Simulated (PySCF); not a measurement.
## CH₄GeO: geometry relaxation

System: CH₄GeO, multiplicity 3, SMILES [CH][O][GeH3].
Method: PBE0-D3(BJ)/def2-SVP geometry optimisation, gas phase (PySCF 2.14.0).

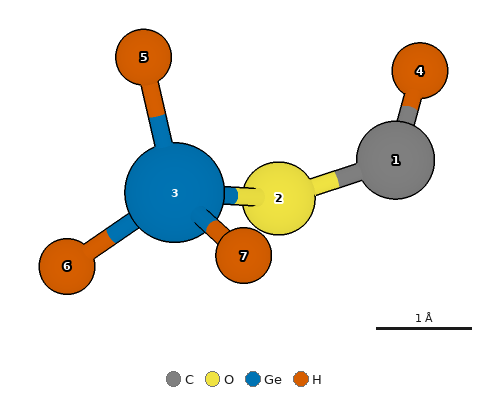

Figure 1. The input geometry (ball-and-stick view, seen at a tilt; atoms are numbered from 1 in the order of the input). Sticks mark near contacts. Bond lengths as drawn: C–H 1.10 Å, C–O 1.32 Å, Ge–H 1.47 to 1.50 Å and Ge–O 1.84 Å.

Input
```
{"job": {"xc": "PBE0", "basis": "def2-SVP", "d3": "d3bj", "grid": 2, "kind": "geom", "shake": 0.01}, "charge": 0, "multiplicity": 3}
C      1.892841    -0.057104     0.303553
O      0.730232    -0.614972     0.028640
Ge    -1.010020    -0.006419     0.021246
H      2.590848     0.331794    -0.451550
H     -1.184025     1.039531    -1.040918
H     -1.685924    -1.285782    -0.263381
H     -1.303333     0.558949     1.379563
```

The first line tells a small driver script what to run in PySCF; the rest is the geometry in Å.

Run on 1 CPU thread, shared host.

Run as:
```bash
OMP_NUM_THREADS=1 python <driver script> task.json out
```

What the program printed
```
step   0  E = -2191.85713097  max force = 0.025868
step   1  E = -2191.86126453  max force = 0.007408
step   2  E = -2191.86150193  max force = 0.002613
step   3  E = -2191.86166586  max force = 0.002257
step   4  E = -2191.86170979  max force = 0.001881
step   5  E = -2191.86172130  max force = 0.000553
step   6  E = -2191.86172601  max force = 0.000257
optimisation converged
```

Trajectory as extended XYZ (Å, eV, eV/Å), 7 frames, from step=0 to step=6
```
7
Properties=species:S:1:pos:R:3:forces:R:3 step=0 energy=-59643.47049
C     1.8928   -0.0571    0.3035   -0.8038  -0.0270  -0.0176
O     0.7302   -0.6150    0.0286    0.2700   0.1072  -0.0144
Ge   -1.0100   -0.0064    0.0213    1.3302   0.1078   0.2403
H     2.5909    0.3318   -0.4516    0.0608   0.0168  -0.0630
H    -1.1840    1.0395   -1.0409   -0.0401   0.4400  -0.5382
H    -1.6859   -1.2858   -0.2634   -0.6599  -0.8698  -0.2291
H    -1.3033    0.5589    1.3796   -0.1572   0.2249   0.6221
7
Properties=species:S:1:pos:R:3:forces:R:3 step=1 energy=-59643.58297
C     1.8211    0.0068    0.3094   -0.1345   0.0696  -0.0511
O     0.7391   -0.6803    0.0200    0.3809  -0.1903  -0.0153
Ge   -0.9541   -0.0485    0.0226   -0.2296   0.2172   0.0643
H     2.5161    0.4180   -0.4415   -0.0069  -0.0144   0.0317
H    -1.0803    1.0252   -1.0779    0.0168  -0.0702   0.0334
H    -1.7772   -1.3073   -0.2685   -0.0299   0.0374  -0.0032
H    -1.2340    0.5521    1.4131    0.0032  -0.0492  -0.0598
7
Properties=species:S:1:pos:R:3:forces:R:3 step=2 energy=-59643.58943
C     1.8159    0.0175    0.3069   -0.0836   0.0721   0.0014
O     0.7495   -0.6919    0.0205    0.0970  -0.1344  -0.0169
Ge   -0.9536   -0.0519    0.0246   -0.0331   0.0957   0.0252
H     2.5138    0.4260   -0.4415    0.0059  -0.0010  -0.0018
H    -1.0685    1.0164   -1.0762    0.0147  -0.0121  -0.0106
H    -1.7943   -1.2976   -0.2681   -0.0096   0.0007  -0.0031
H    -1.2321    0.5474    1.4110    0.0087  -0.0210   0.0057
7
Properties=species:S:1:pos:R:3:forces:R:3 step=3 energy=-59643.59389
C     1.7955    0.0354    0.3047    0.0325   0.0824   0.0287
O     0.7568   -0.7138    0.0241   -0.1160  -0.0919  -0.0139
Ge   -0.9488   -0.0567    0.0262    0.0684  -0.0034  -0.0127
H     2.4949    0.4418   -0.4430    0.0078   0.0047  -0.0126
H    -1.0387    1.0062   -1.0792    0.0039   0.0204  -0.0136
H    -1.8116   -1.2869   -0.2686   -0.0011  -0.0156  -0.0017
H    -1.2174    0.5399    1.4131    0.0045   0.0034   0.0259
7
Properties=species:S:1:pos:R:3:forces:R:3 step=4 energy=-59643.59509
C     1.7817    0.0471    0.3037    0.0421   0.0463   0.0123
O     0.7579   -0.7269    0.0297   -0.0967  -0.0378  -0.0016
Ge   -0.9446   -0.0600    0.0264    0.0554  -0.0228  -0.0149
H     2.4808    0.4505   -0.4465    0.0001   0.0003  -0.0056
H    -1.0192    1.0029   -1.0807   -0.0016   0.0159  -0.0011
H    -1.8179   -1.2834   -0.2703    0.0024  -0.0080  -0.0008
H    -1.2080    0.5359    1.4149   -0.0017   0.0061   0.0116
7
Properties=species:S:1:pos:R:3:forces:R:3 step=5 energy=-59643.59540
C     1.7767    0.0534    0.3028    0.0160   0.0102  -0.0048
O     0.7573   -0.7311    0.0357   -0.0284  -0.0047   0.0089
Ge   -0.9422   -0.0616    0.0266    0.0161  -0.0121  -0.0077
H     2.4748    0.4513   -0.4513   -0.0009  -0.0007  -0.0005
H    -1.0111    1.0035   -1.0795   -0.0015   0.0065   0.0040
H    -1.8170   -1.2838   -0.2726    0.0021  -0.0012  -0.0010
H    -1.2078    0.5342    1.4155   -0.0034   0.0020   0.0012
7
Properties=species:S:1:pos:R:3:forces:R:3 step=6 energy=-59643.59553
C     1.7758    0.0580    0.3015   -0.0032  -0.0082  -0.0121
O     0.7571   -0.7311    0.0420    0.0132   0.0097   0.0132
Ge   -0.9413   -0.0623    0.0273   -0.0086  -0.0006  -0.0031
H     2.4736    0.4484   -0.4569   -0.0006  -0.0007   0.0014
H    -1.0078    1.0051   -1.0771    0.0002   0.0002   0.0042
H    -1.8141   -1.2852   -0.2753    0.0011   0.0017  -0.0012
H    -1.2126    0.5330    1.4157   -0.0022  -0.0021  -0.0024
```

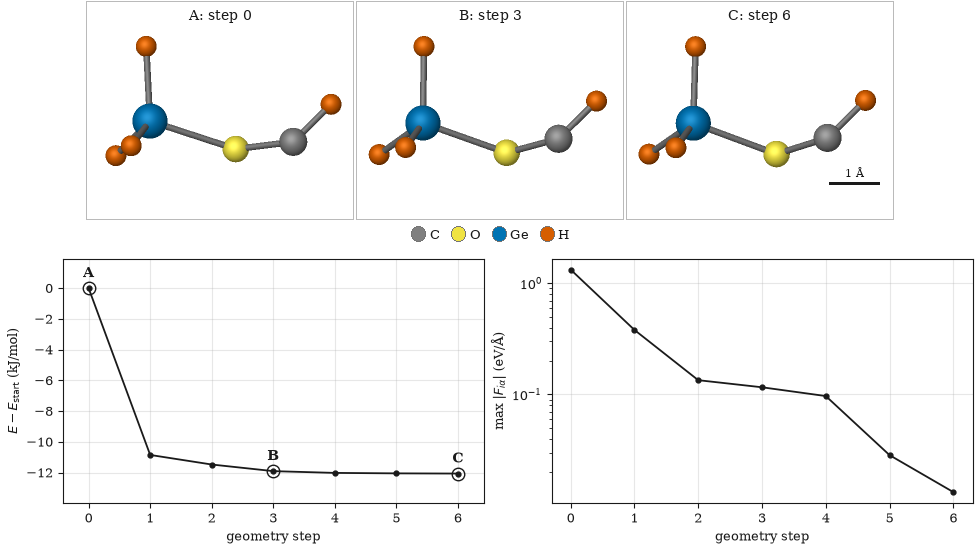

Figure 2. Frames of the relaxation (ball-and-stick view, seen at a tilt) above the curves, on which the letters mark them (steps are counted from 0).

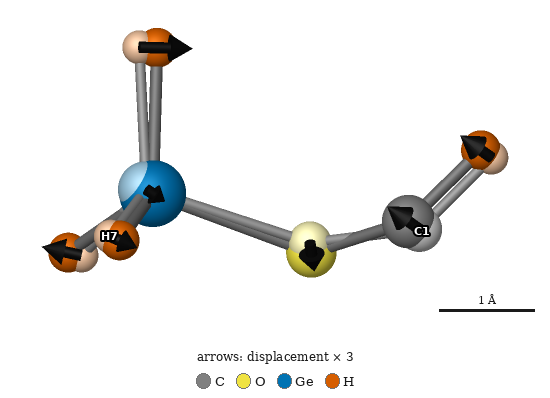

Figure 3. Start (faint) and end (solid) with the displacements as black arrows, magnified 3 times (ball-and-stick view, seen at a tilt). The two geometries are laid on each other by the best rigid fit. The largest move after the best rigid fit is that of H5, 0.19 Å. Largest moves by element: H 0.19 Å, C 0.15 Å, O 0.13 Å, Ge 0.08 Å. Distances before and after: Ge3–H6 1.475 → 1.533 Å, Ge3–H5 1.501 → 1.537 Å, Ge3–H7 1.500 → 1.535 Å, O2–Ge3 1.844 → 1.825 Å. Among the angles that change: C1–O2–Ge3 133.9° → 120.2°, O2–Ge3–H6 98.5° → 103.8°, O2–Ge3–H5 110.0° → 107.5°. After 6 geometry steps the energy has fallen by 12.1 kJ/mol. Largest force component: 1.3 eV/Å at the start, 0.013 eV/Å at the end. (Atoms are counted from 1 in the order of the input.)

Results in brief

- outcome: converged
- total energy: −2191.861726 hartree
- ⟨S²⟩: 2.005
- dipole moment: 2.17 D
- point group: C1
- wall time: 35 s
- peak memory: 0.4 GiB

Hardware used: one thread of Arm Neoverse V1. The machine was shared with other jobs.
